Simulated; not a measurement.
# LuGe3O: from a guess to a relaxed structure

The task: take a trial cell of LuGe3O to zero force and stress.

Computed with an electronic-structure code (DFT PBE, scalar-relativistic, plane waves, PAW, unless a step's input says otherwise).

### 1 The system as given

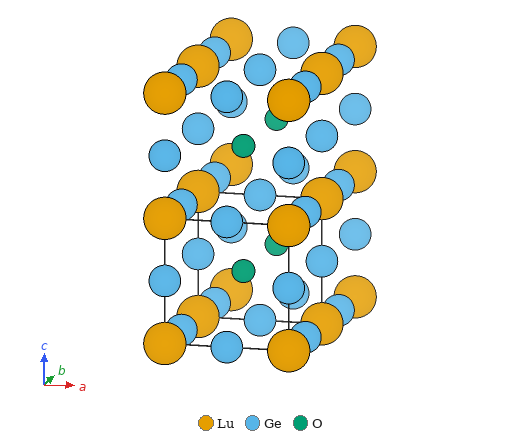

The starting structure, seen slightly off an axis (lutetium amber, germanium blue, oxygen teal). 1×2×2 cells are drawn. Atoms on the faces are drawn again on the opposite ones.

Coordinates:

```
CELL_PARAMETERS angstrom
4.18361 0.00000 0.00000
0.00000 4.18361 0.00000
0.00000 0.00000 4.18361
ATOMIC_POSITIONS crystal
Lu 0.00000 0.00000 0.00000
Ge 0.50000 0.00000 0.00000
Ge 0.00000 0.50000 0.00000
Ge 0.00000 0.00000 0.50000
O 0.50000 0.50000 0.50000
```

A structure generator made this guess: species swapped into a database cell of KMgF3 (Pm-3m, No. 221), with O on the K sites, Lu on the Mg sites and Ge on the F sites. Lengths come from tabulated atomic sizes and are only a guess.

### 2 The guess as it stands, on a coarse mesh

Contents of input.yaml:

```yaml
crystal:
  lattice:
    - [4.18360727, 0.0, 0.0]
    - [0.0, 4.18360727, 0.0]
    - [0.0, 0.0, 4.18360727]
  atoms:
    - { symbol: Lu, position: [0.0, 0.0, 0.0] }
    - { symbol: Ge, position: [0.5, 0.0, 0.0] }
    - { symbol: Ge, position: [0.0, 0.5, 0.0] }
    - { symbol: Ge, position: [0.0, 0.0, 0.5] }
    - { symbol: O, position: [0.5, 0.5, 0.5] }
basis:
  ecutwfc: 420
kpoints:
  mp_grid: { grid: [4, 4, 4] }
hamiltonian:
  xc: pbe
scf:
  occupations: { method: gaussian, width: 0.1 }
  lower_state_search: "off"
output:
  forces: true
  stress: true
  eigenvalues: true
```

On the command line:

```bash
$ dft run input.yaml --threads 1 --pin off --max-ram 2560MiB --backend cpu --events-out ev --progress --plain --runs-dir out
```

What it wrote, shortened:

```text
Warning: RAYON_NUM_THREADS=1 ignored (pool sized by the plan → 1); use --threads N
[...]
Pseudopotentials: kind: paw
Pseudopotential: Lu, paw, valence charge 25, recommended cutoff 420 eV (normal), Lu.paw
Pseudopotential: Ge, paw, valence charge 14, recommended cutoff 420 eV (normal), Ge.paw
Pseudopotential: O, paw, valence charge 6, recommended cutoff 420 eV (normal), O.paw
Functional definition: PBE
[...]
Crystal: 5 atoms, lattice volume = 73.224 Å³
Basis set: ecut = 420 eV, 1365 PW (Γ), exchange–correlation on 60×60×60 points (8 copies of the dense FFT grid, shifted against one another)
Bands: 44, of which v1, the nominal top of the filled ones, is band 37 counted from 1 (36 counted from 0)
Symmetry: 48 space group operations
Space group: Pm-3m (ITA 221), of the structure as read, at distance tolerance 4.2e-5 Å
k-points: 10 of 64
[...]
SCF iter   1: F=—  HF=-28165.769040 eV  |F-HF|=—  |Δ(HF+E_count)|=         —  Δρ=4.77e-2  dr2=2.85e0  ethr=1.77e-3  ⟨swp⟩=7.1  Hψ=2220  notcnv=0  defer=3
[...]
SCF iter  11: F=-28165.417147 eV  HF=-28165.417147 eV  |F-HF|=1.30e-8  |Δ(HF+E_count)|=   2.38e-8  Δρ=1.51e-6  dr2=7.48e-10  ethr=1.37e-10  ⟨swp⟩=12.8  Hψ=2675  notcnv=0
[...]
SCF converged after 11 iterations
Free energy (F): -28165.417147 eV
[...]
E sigma→0 (E₀):  -28165.403461 eV
Entropy (-TS):   -0.027373 eV (-5.475 meV/atom)
Fermi energy:    14.040222 eV
[...]
--- Forces (eV/Å), atoms counted from 1 ---
  atom   1  Lu    -0.00000000     0.00000000    -0.00000000
  atom   2  Ge    -0.00000000    -0.00000000     0.00000000
  atom   3  Ge     0.00000000    -0.00000000     0.00000000
  atom   4  Ge     0.00000000     0.00000000     0.00000000
  atom   5  O      0.00000000    -0.00000000    -0.00000000
[...]
--- Stress (GPa, compression-positive) ---
       80.719638       0.000000       0.000000
        0.000000      80.719638       0.000000
        0.000000       0.000000      80.719638
  P = ⅓ Tr σ = 80.7196 GPa (807.196 kbar)
--- Band table (eV; the first three rows and the last of 10) ---
[...]
```

Run time: 3.5 s. Hardware: 1 thread of Arm Neoverse V1, shared host; peak memory 0.34 GiB.

From the probe: pressure 80.7 GPa, largest force 0.00 eV/Å, gap on this mesh none (metal). A guess like this is first relaxed loosely on the coarse mesh.

### 3 Rough relaxation on the coarse mesh

input.yaml: that of step 2 with these lines changed.

```diff
@@ -24 +24,6 @@
   eigenvalues: true
+relax:
+  adjacent_minimum: "off"
+  f_tol: 0.04
+  max_steps: 70
+  cell: { stress_tol: 0.4 }
```

On the command line:

```bash
$ dft run input.yaml --threads 1 --pin off --max-ram 2560MiB --backend cpu --events-out ev --progress --plain --runs-dir out
```

What it wrote:

```text
Warning: RAYON_NUM_THREADS=1 ignored (pool sized by the plan → 1); use --threads N
Engine: dft, aarch64-unknown-linux-gnu
[... 5 set-up lines as earlier in the session ...]
  parameter kappa = 0.804
  parameter beta = 0.06672455060314922
  exchange = pbe_x(kappa = kappa, mu = beta*pi^2/3)
  correlation = pbe_c(beta = beta)
Crystal: 5 atoms, lattice volume = 73.224 Å³
Basis set: ecut = 420 eV, 1365 PW (Γ), exchange–correlation on 60×60×60 points (8 copies of the dense FFT grid, shifted against one another)
Bands: 44, of which v1, the nominal top of the filled ones, is band 37 counted from 1 (36 counted from 0)
[... 2 set-up lines as earlier in the session ...]
k-points: 10 of 64
Non-local potential: Lu, projectors of the file, l = 0: 3, l = 1: 2, l = 2: 2, l = 3: 3
Non-local potential: Ge, projectors of the file, l = 0: 2, l = 1: 2, l = 2: 3, l = 3: 1
Non-local potential: O, projectors of the file, l = 0: 2, l = 1: 2, l = 2: 1
PAW form: soft (Blöchl's): semilocal exchange-correlation on the pseudo side does not see the compensation charge
PAW one-centre angular grid: Lu, 590 points (default); XC on 64 Gauss nodes
PAW one-centre angular grid: Ge, 590 points (default); XC on 64 Gauss nodes
PAW one-centre angular grid: O, 110 points (default); XC on 64 Gauss nodes
Initial density: superposition of atomic densities (neutral atoms: chi_scale 0, normalization atom), corrected by the library's trained network
Initial wavefunctions: pseudopotential atomic-orbital guess
Functional: x = pbe(κ = 0.804, μ = 0.2195149727645171), c = pbe(β = 0.06672455060314922)
SCF iter   1: F=—  HF=-28165.769038 eV  |F-HF|=—  |Δ(HF+E_count)|=         —  Δρ=4.77e-2  dr2=2.85e0  ethr=1.77e-3  ⟨swp⟩=7.1  Hψ=2214  notcnv=0  defer=3
preconditioner: auto → Kerker (q_TF=auto, 2.727 Å⁻¹)  [metal: Δε(μ)=0.074 eV  Ē_g=18.920 eV  σ=0.100 eV  W_gap=0.38  n_scr=26 (ndim 8)  ℏωp=36.6 eV  f_vac=0.007  D(μ)=4.04/eV (n_scr^D=32)]
SCF iter   2: F=—  HF=-28165.506577 eV  |F-HF|=—  |Δ(HF+E_count)|=   2.62e-1  Δρ=2.06e-2  dr2=6.65e-1  ethr=1.77e-3  ⟨swp⟩=2.8  Hψ=642  notcnv=0  defer=20
preconditioner: auto → Resta (q_TF=auto, 2.727 Å⁻¹)  ε∞=4.7  [insulator: Δε(μ)=0.105 eV  Ē_g=19.035 eV  σ=0.100 eV  W_gap=0.53  n_scr=26 (ndim 8)  ℏωp=36.6 eV  f_vac=0.006  D(μ)=3.46/eV (n_scr^D=26)  ε∞_Penn≈4.7]
SCF iter   3: F=—  HF=-28165.462338 eV  |F-HF|=—  |Δ(HF+E_count)|=   4.42e-2  Δρ=9.45e-3  dr2=4.33e-2  ethr=9.12e-4  ⟨swp⟩=3.0  Hψ=769  notcnv=0  defer=18
SCF iter   4: F=—  HF=-28165.419167 eV  |F-HF|=—  |Δ(HF+E_count)|=   4.32e-2  Δρ=5.70e-3  dr2=1.89e-2  ethr=5.93e-5  ⟨swp⟩=3.0  Hψ=1096  notcnv=0  defer=18
SCF iter   5: F=—  HF=-28165.420188 eV  |F-HF|=—  |Δ(HF+E_count)|=   1.02e-3  Δρ=5.09e-3  dr2=3.11e-2  ethr=2.59e-5  ⟨swp⟩=2.2  Hψ=869  notcnv=0  defer=18
SCF iter   6: F=—  HF=-28165.417378 eV  |F-HF|=—  |Δ(HF+E_count)|=   2.81e-3  Δρ=1.47e-3  dr2=2.79e-3  ethr=2.59e-5  ⟨swp⟩=2.0  Hψ=544  notcnv=0  defer=18
SCF iter   7: F=—  HF=-28165.417093 eV  |F-HF|=—  |Δ(HF+E_count)|=   2.86e-4  Δρ=2.45e-4  dr2=4.97e-5  ethr=3.82e-6  ⟨swp⟩=2.0  Hψ=602  notcnv=0  defer=18
SCF iter   8: F=—  HF=-28165.417160 eV  |F-HF|=—  |Δ(HF+E_count)|=   6.79e-5  Δρ=2.27e-4  dr2=6.99e-5  ethr=6.80e-8  ⟨swp⟩=3.0  Hψ=893  notcnv=0  defer=18
SCF iter   9: F=—  HF=-28165.417148 eV  |F-HF|=—  |Δ(HF+E_count)|=   1.24e-5  Δρ=9.96e-5  dr2=1.31e-5  ethr=6.80e-8  ⟨swp⟩=2.2  Hψ=780  notcnv=0  defer=18
SCF iter  10: F=—  HF=-28165.417147 eV  |F-HF|=—  |Δ(HF+E_count)|=   9.99e-7  Δρ=1.17e-5  dr2=1.57e-7  ethr=1.80e-8  ⟨swp⟩=1.6  Hψ=530  notcnv=0  defer=18
SCF iter  11: F=-28165.417147 eV  HF=-28165.417147 eV  |F-HF|=1.31e-8  |Δ(HF+E_count)|=   2.51e-8  Δρ=1.52e-6  dr2=7.50e-10  ethr=1.37e-10  ⟨swp⟩=12.9  Hψ=2674  notcnv=0
SCF 1 converged in 11 iterations: F = -28165.417147 eV  dr2 = 7.50e-10
relax step   1: F+E_penalty+E_count = -28165.41714707 eV  Δ(F+E_penalty+E_count) = +0.000e0 eV  max|allowed force component| = 1.034e-28 eV/Å  Δτ_max = 0.0000 Å  P = +80.720 GPa  Ω = 73.224 Å³  (11 SCF iters, dr2 threshold 1.00e-7 eV, accepted)
[... from here on, the SCF cycles and remarks between the steps are left out ...]
relax step   2: F+E_penalty+E_count = -28169.72516877 eV  Δ(F+E_penalty+E_count) = -4.308e0 eV  max|allowed force component| = 3.175e-30 eV/Å  Δτ_max = 0.0000 Å  P = +46.165 GPa  Ω = 84.463 Å³  energy of the carried Pulay correction = -1.878e-2 eV  (11 SCF iters, dr2 threshold 5.00e-7 eV, accepted)
relax step   3: F+E_penalty+E_count = -28172.38885081 eV  Δ(F+E_penalty+E_count) = -2.664e0 eV  max|allowed force component| = 9.834e-30 eV/Å  Δτ_max = 0.0000 Å  P = +25.812 GPa  Ω = 96.798 Å³  energy of the carried Pulay correction = -3.655e-2 eV  (13 SCF iters, dr2 threshold 5.00e-7 eV, accepted)
relax step   4: F+E_penalty+E_count = -28173.95772611 eV  Δ(F+E_penalty+E_count) = -1.569e0 eV  max|allowed force component| = 4.512e-29 eV/Å  Δτ_max = 0.0000 Å  P = +11.998 GPa  Ω = 110.278 Å³  energy of the carried Pulay correction = -5.330e-2 eV  (13 SCF iters, dr2 threshold 5.00e-7 eV, accepted)
relax step   5: F+E_penalty+E_count = -28174.39722150 eV  Δ(F+E_penalty+E_count) = -4.395e-1 eV  max|allowed force component| = 9.512e-30 eV/Å  Δτ_max = 0.0000 Å  P = -2.163 GPa  Ω = 124.956 Å³  energy of the carried Pulay correction = -6.903e-2 eV  (12 SCF iters, dr2 threshold 5.00e-7 eV, accepted)
relax step   6: F+E_penalty+E_count = -28174.41416558 eV  Δ(F+E_penalty+E_count) = -1.694e-2 eV  max|allowed force component| = 1.413e-29 eV/Å  Δτ_max = 0.0000 Å  P = +0.298 GPa  Ω = 122.467 Å³  energy of the carried Pulay correction = -6.652e-2 eV  (10 SCF iters, dr2 threshold 5.00e-7 eV, accepted)
relax step   7: F+E_penalty+E_count = -28175.35836157 eV  Δ(F+E_penalty+E_count) = -9.442e-1 eV  max|allowed force component| = 6.505e-30 eV/Å  Δτ_max = 0.0000 Å  P = +9.949 GPa  Ω = 122.467 Å³  stress off target by 9.95e0 GPa  SCF on the basis re-selected at this cell (its energy is not comparable with the rows above)  (12 SCF iters)
relax step   8: F+E_penalty+E_count = -28175.83842982 eV  Δ(F+E_penalty+E_count) = -4.801e-1 eV  max|allowed force component| = 4.549e-30 eV/Å  Δτ_max = 0.0000 Å  P = +5.795 GPa  Ω = 132.611 Å³  energy of the carried Pulay correction = -1.093e-2 eV  (11 SCF iters, dr2 threshold 5.00e-7 eV, accepted)
relax step   9: F+E_penalty+E_count = -28176.14912525 eV  Δ(F+E_penalty+E_count) = -3.107e-1 eV  max|allowed force component| = 4.840e-29 eV/Å  Δτ_max = 0.0000 Å  P = +0.966 GPa  Ω = 149.167 Å³  energy of the carried Pulay correction = -3.723e-2 eV  (12 SCF iters, dr2 threshold 5.00e-7 eV, accepted)
relax step  10: F+E_penalty+E_count = -28176.15545352 eV  Δ(F+E_penalty+E_count) = -6.328e-3 eV  max|allowed force component| = 7.974e-30 eV/Å  Δτ_max = 0.0000 Å  P = +0.034 GPa  Ω = 152.984 Å³  energy of the carried Pulay correction = -4.271e-2 eV  (9 SCF iters, dr2 threshold 5.00e-7 eV, accepted)
relax step  11: F+E_penalty+E_count = -28176.22261250 eV  Δ(F+E_penalty+E_count) = -6.716e-2 eV  max|allowed force component| = 7.488e-30 eV/Å  Δτ_max = 0.0000 Å  P = +0.546 GPa  Ω = 152.984 Å³  stress off target by 5.46e-1 GPa  SCF on the basis re-selected at this cell (its energy is not comparable with the rows above)  (10 SCF iters)
relax step  12: F+E_penalty+E_count = -28176.22577842 eV  Δ(F+E_penalty+E_count) = -3.166e-3 eV  max|allowed force component| = 7.757e-30 eV/Å  Δτ_max = 0.0000 Å  P = +0.105 GPa  Ω = 155.297 Å³  energy of the carried Pulay correction = -1.495e-3 eV  (10 SCF iters, dr2 threshold 5.00e-7 eV, accepted)
relax step  13: F+E_penalty+E_count = -28176.22720385 eV  Δ(F+E_penalty+E_count) = -1.425e-3 eV  max|allowed force component| = 1.083e-29 eV/Å  Δτ_max = 0.0000 Å  P = +0.105 GPa  Ω = 155.297 Å³  stress off target by 1.05e-1 GPa  SCF on the basis re-selected at this cell (its energy is not comparable with the rows above)  (7 SCF iters)
basis re-selected at this cell: Δ(F+E_penalty+E_count) = -1.425e-3 eV, ΔP = +0.000 GPa vs the last step (what re-selecting the basis moved, of the pressure what is left beyond the Pulay correction that the steps carried, after the strain that the cell walked since its last selection, with what the two solves' SCF thresholds leave and, on support functions, any second-order correction that the steps lacked; it is no measure of the basis error at this ecutwfc). This SCF's stress stands 1.05e-1 GPa from its target on what of the cell is left free (relax.cell.stress_tol is 4.00e-1 GPa) and its largest allowed force component is 1.08e-29 eV/Å (relax.f_tol is 4.00e-2 eV/Å): within both
SCF converged after 7 iterations
Free energy (F): -28176.227204 eV
Harris-Foulkes:  -28176.227204 eV  (|F-HF|=2.51e-9)
Internal energy: -28176.174737 eV  (E = F + TS)
E sigma→0 (E₀):  -28176.200971 eV
Entropy (-TS):   -0.052467 eV (-10.493 meV/atom)
Fermi energy:    4.116632 eV
--- Per-component energies (eV) ---
  E_band       = -827.142969
  E_kinetic    = 917.330665
  E_local      = -17964.450980  (includes V_loc(G=0)·N_el)
  E_nonlocal   = 1865.980614
  E_hartree    = 7744.746000
  E_xc         = -512.469571
  E_vxc        = -536.948672  (∫ρ·V_xc dr)
  E_paw        = -13577.546924  (= ΣΔE_a)
  E_vpaw       = -598.549310  (= ΣTr[D̂ρ^β])
  E_aug_tail   = 0.003221  (compensation charges beyond the density's cutoff)
  E_ewald      = -6649.767763
  E_smearing   = -0.052467  (= −TS)
  E_closure    = 0.000000  (closes the sum)
  Σ components = -28176.227204   (vs F -28176.227204, Δ=0.00e0)
--- Forces (eV/Å), atoms counted from 1 ---
  atom   1  Lu     0.00000000    -0.00000000     0.00000000
  atom   2  Ge     0.00000000    -0.00000000     0.00000000
  atom   3  Ge    -0.00000000     0.00000000     0.00000000
  atom   4  Ge    -0.00000000     0.00000000    -0.00000000
  atom   5  O     -0.00000000    -0.00000000    -0.00000000
  max |Σ_I F_I| component: 1.16e-29 eV/Å
--- Stress (GPa, compression-positive) ---
        0.105180       0.000000      -0.000000
        0.000000       0.105180       0.000000
       -0.000000       0.000000       0.105180
  P = ⅓ Tr σ = 0.1052 GPa (1.052 kbar)
--- Band table (eV; the first three rows and the last of 10) ---
  k-point 0: bands = ["-50.7001", "-21.5091", "-21.5091", "-21.5091", "-20.2517", "-20.2517", "-20.2475", "-20.2475", "-20.2475", "-20.2455", "-20.0873", "-20.0873", "-20.0873", "-20.0729", "-20.0729", "-20.0729", "-20.0463", "-20.0453", "-20.0453", "-11.0066", "-4.5077", "-2.7670", "-2.7670", "0.3714", "0.3714", "0.3714", "0.3905", "0.3905", "0.3905", "0.4024", "2.9032", "2.9032", "2.9032", "4.1289", "4.1289", "4.1289", "6.0421", "6.0421", "6.0421", "6.8136", "6.8136", "6.8136", "7.2939", "7.2939"]
[... 3 lines left out ...]
--- Relaxed structure (10 steps of the walk, 10 accepted, 3 SCFs on fresh bases) ---
  F+E_penalty+E_count = -28176.22720385 eV   max|allowed force component| = 1.083e-29 eV/Å   (the final SCF, on the basis selected at the relaxed cell)
  cell:  # Å, volume = 155.2966 Å³
    - [5.375109122150757, 8.329647009474792e-33, 8.34569642567802e-34]
    - [1.1411134920494371e-32, 5.375109122150757, 1.6691392851356043e-33]
    - [8.34569642567802e-34, 1.1555579666323413e-33, 5.375109122150757]
  atoms:
    - { symbol: Lu, position: [-8.317017368740805e-34, 4.680240401245239e-35, -1.1815688881801532e-34] }
    - { symbol: Ge, position: [0.5, 7.749250500432112e-35, 9.667381812372897e-35] }
    - { symbol: Ge, position: [3.3452210080921e-34, 0.5, -5.677668683462392e-35] }
    - { symbol: Ge, position: [3.6521220180140874e-34, -1.4577797970843458e-35, 0.5] }
    - { symbol: O, position: [0.5, 0.5, 0.5] }
```

Wall time 71 s (1 thread of Arm Neoverse V1, shared host); peak memory 0.43 GiB.

Step by step:

| step | E - E(step 1) (eV/cell) | largest force component (eV/Å) | pressure (GPa) | volume (Å³) |
| --- | --- | --- | --- | --- |
| 1 | 0.0000 | 0.0000 | 80.72 | 73.22 |
| 2 | -4.3080 | 0.0000 | 46.16 | 84.46 |
| 3 | -6.9717 | 0.0000 | 25.81 | 96.80 |
| 4 | -8.5406 | 0.0000 | 12.00 | 110.28 |
| 5 | -8.9801 | 0.0000 | -2.16 | 124.96 |
| 6 | -8.9970 | 0.0000 | 0.30 | 122.47 |
| 7 | -9.9412 | 0.0000 | 9.95 | 122.47 |
| 8 | -10.4213 | 0.0000 | 5.80 | 132.61 |
| 9 | -10.7320 | 0.0000 | 0.97 | 149.17 |
| 10 | -10.7383 | 0.0000 | 0.03 | 152.98 |
| 11 | -10.8055 | 0.0000 | 0.55 | 152.98 |
| 12 | -10.8086 | 0.0000 | 0.10 | 155.30 |
| 13 | -10.8101 | 0.0000 | 0.11 | 155.30 |

Step 1 is the start. Steps 7, 11, 13 each repeat the geometry before them on a plane-wave basis chosen anew, so the energy can jump there without any move.

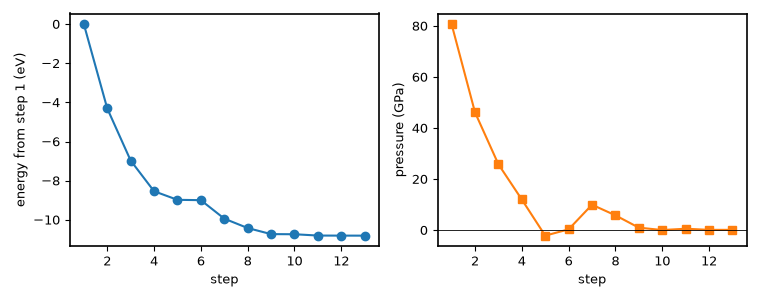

Energy and pressure along the relaxation.

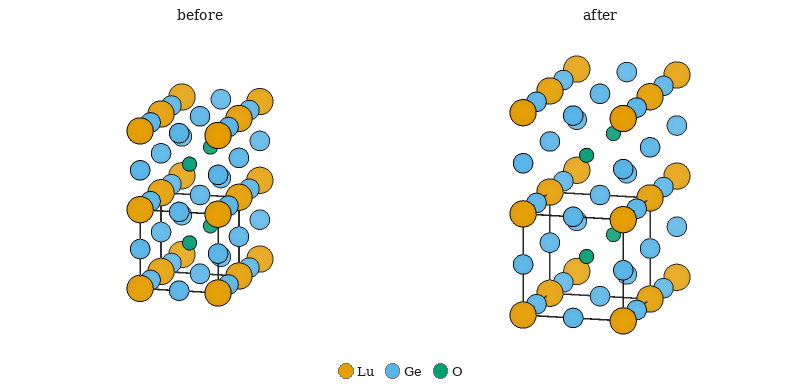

The structure before (left) and after (right) the relaxation, drawn at the same scale.

|  | before | after | change |
| --- | --- | --- | --- |
| a (Å) | 4.184 | 5.375 | +28.5 % |
| b (Å) | 4.184 | 5.375 | +28.5 % |
| c (Å) | 4.184 | 5.375 | +28.5 % |
| volume (Å³/atom) | 14.64 | 31.06 | +112.1 % |
| shortest distance (Å) | 2.092 | 2.688 | +28.5 % |
| space group (0.01 Å) | Pm-3m | Pm-3m | same |

The run keeps the 48 symmetry operations of the start, so it could not have lowered the symmetry.

(Part 1 of 2 ends here.)
